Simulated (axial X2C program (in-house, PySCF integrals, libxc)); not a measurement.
## Relativistic diatomic calculation for GaSi⁺

System: GaSi⁺, single determinant with M_S = 1 and |Λ| = 0.
Method: HF, spin-free X2C-1e, Ga dyall-cv3z, Si dyall-v3z (cores contracted) (axial X2C program (in-house, PySCF integrals, libxc)).

Input:
```
{"zs": [31, 14], "q": 1, "bas": ["dyall-cv3z", "dyall-v3z"], "levels": ["PBE0", "HF", "r2SCAN"], "cc": true, "r0": 2.4, "thr": -1.0, "nmax": 90, "npts": 10, "nst": 2, "ntry": 6}
```

The line is the task of a batch: nuclear charges, charge, bases, the levels to run, a first guess of the distance and further settings. This report covers HF without spin-orbit coupling. The log is that of the reference distance 2.454 Å.

Launched within a batch (the task file carries these settings):
```bash
python <driver script> task.json out
```

Output:
```
spin-free X2C-1e  HF
basis functions 154  fitting functions 924  grid points 5081
iter        total energy     max residual
   1      -2231.455422688     2.81e-01
   2      -2231.481786389     1.29e-02
   3      -2231.483014626     2.16e-02
   4      -2231.483743957     5.49e-03
   5      -2231.483920140     2.42e-03
   6      -2231.484067958     3.24e-03
   7      -2231.484148383     2.16e-03
   8      -2231.484350220     2.27e-03
   9      -2231.484548738     3.54e-03
  10      -2231.484710115     3.47e-03
  11      -2231.484780559     1.19e-03
  12      -2231.484787371     2.82e-04
  13      -2231.484789852     3.53e-04
  14      -2231.484790956     2.58e-04
  15      -2231.484791589     6.48e-05
  16      -2231.484791685     2.14e-05
  17      -2231.484791694     1.10e-05
  18      -2231.484791695     1.97e-06
converged
one-electron -3286.06108543  Coulomb 1055.72500186  exact exchange -94.73587583  xc functional 0.00000000  nuclear repulsion 93.58716770
correlated 6  virtual 232  natural virtual 90  E(MP2) -0.100697604  MP2 remainder -0.001326780
iter   CCSD correlation   residual
   1     -0.116005946   1.32e-01
   2     -0.123839255   6.51e-02
   3     -0.125596752   3.25e-02
   4     -0.126916609   1.98e-02
   5     -0.127305519   9.15e-03
   6     -0.127454891   3.59e-03
   7     -0.127480432   1.72e-03
   8     -0.127475265   8.03e-04
   9     -0.127477853   3.64e-04
  10     -0.127479303   1.70e-04
  11     -0.127480516   6.02e-05
  12     -0.127480599   2.59e-05
  13     -0.127480886   1.18e-05
  14     -0.127481117   5.79e-06
  15     -0.127481334   3.44e-06
  16     -0.127481443   1.83e-06
  17     -0.127481467   8.79e-07
  18     -0.127481475   5.06e-07
(T) -0.007246918420576989  T1 0.0812  D1 0.1519  max T2 0.134
```

The points of the curve:

```
R (Å)   E (hartree)  dipole (D; origin at the first atom, positive when the second is positive)  highest filled (eV)  lowest empty (eV)
2.135  −2231.464541                                                                        3.52               −14.64              −6.30
2.233  −2231.474551                                                                        3.50               −14.37              −6.42
2.307  −2231.479328                                                                        3.48               −14.19              −6.49
2.380  −2231.482567                                                                        3.47               −14.03              −6.54
2.454  −2231.484792                                                                        3.44               −13.87              −6.56
2.540  −2231.486540                                                                        3.40               −13.70              −6.54
2.626  −2231.487659                                                                        3.33               −13.53              −6.49
2.736  −2231.488468                                                                        3.21               −13.34              −6.40
2.871  −2231.488868                                                                        3.03               −13.11              −6.28
3.067  −2231.488900                                                                        2.73               −12.81              −6.10
```

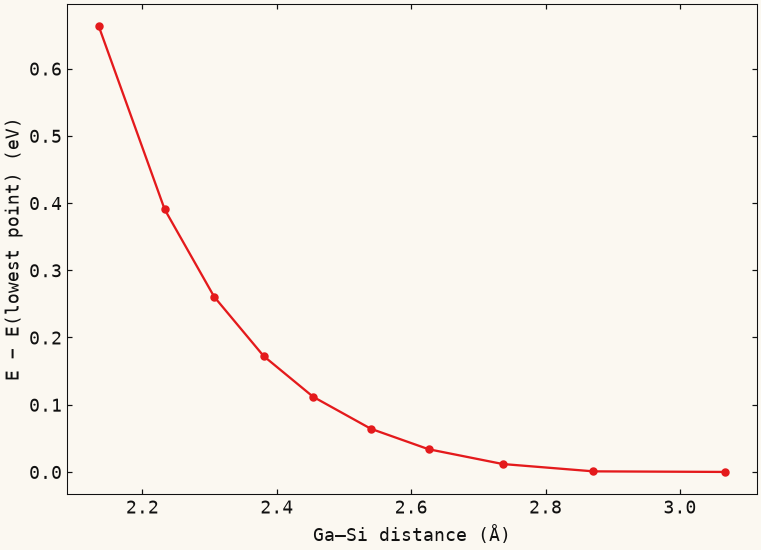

Figure 1. Energy at 10 bond lengths, for one set of occupations held fixed; the line joins the points. The lowest point is at 3.07 Å, the end of the range, so no minimum is bracketed. The whole curve lies above Ga⁺ + Si, so the molecule isn't bound against them at this level.

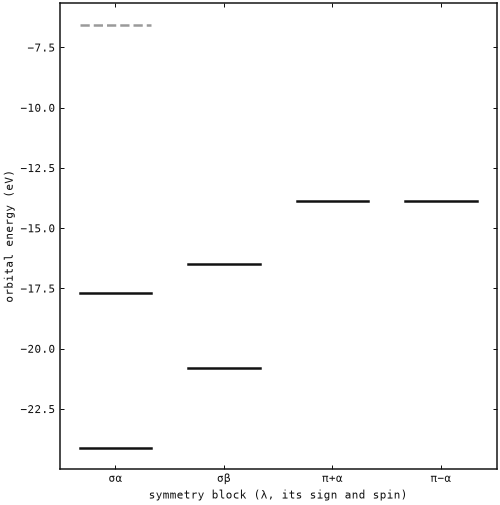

Figure 2. Orbital energies near the frontier at 2.45 Å, filled (solid) and empty (dashed); a label such as π−α means λ = −1 and α spin. The highest filled orbital (π−α; 80 % Si p, 13 % Ga p) lies at −13.87 eV, the lowest empty one (σα; 43 % Ga p, 38 % Si p) at −6.56 eV.

Summary:

- outcome: converged
- largest ⟨S²⟩ along the curve: 2.44
- hardware: 1 thread of Arm Neoverse V2, 24 GiB of memory available, shared host
- wall time: 2.5 s
- peak memory: 0.44 GiB

Remarks:

Hartree–Fock lacks correlation, so it usually binds too weakly. ⟨S²⟩ reaches 2.44 where a pure state of this multiplicity has 2.00, so the determinant is spin-contaminated.
